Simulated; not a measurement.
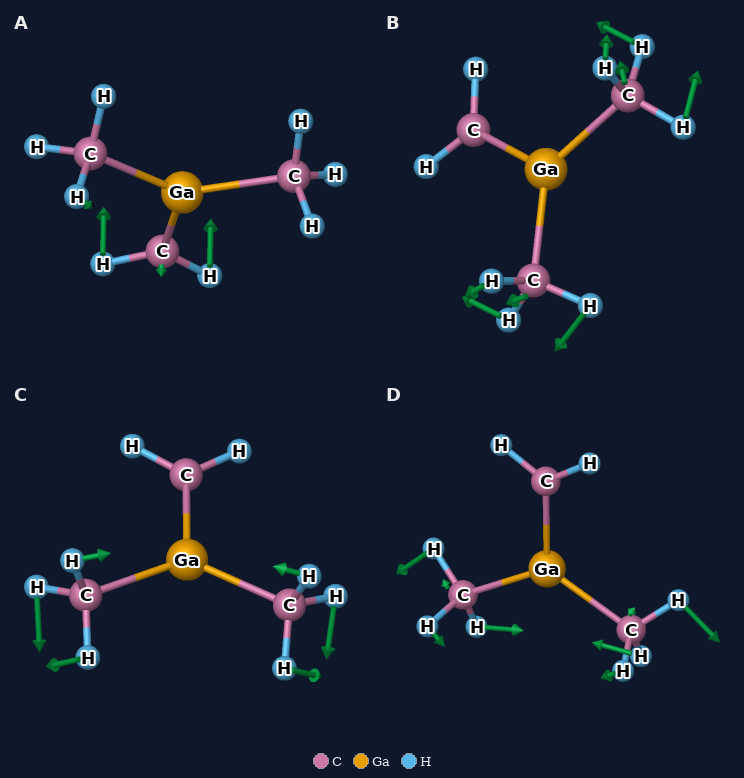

4 normal modes of one molecule or complex, as arrows. State: neutral, doublet. Harmonic vibrations computed with UKS PBE0-D4/def2-TZVP at a stationary point of the same level. It is a saddle point of order 1.

**Match the panels to the wavenumbers 151 cm⁻¹, 608 cm⁻¹, 771 cm⁻¹, 1456 cm⁻¹.**

A: 608 cm⁻¹, a torsion or out-of-plane motion in which bond lengths and bond angles hardly change
B: 151 cm⁻¹
C: 1456 cm⁻¹, H–C–H bending
D: 771 cm⁻¹, Ga–C–H bending

Run time: the PBE0-D4/def2-TZVP vibrational analysis behind this took 62 s of wall time on one NVIDIA H100 GPU, with 4 threads of AMD EPYC 7R13. Shared host and GPU; development build.
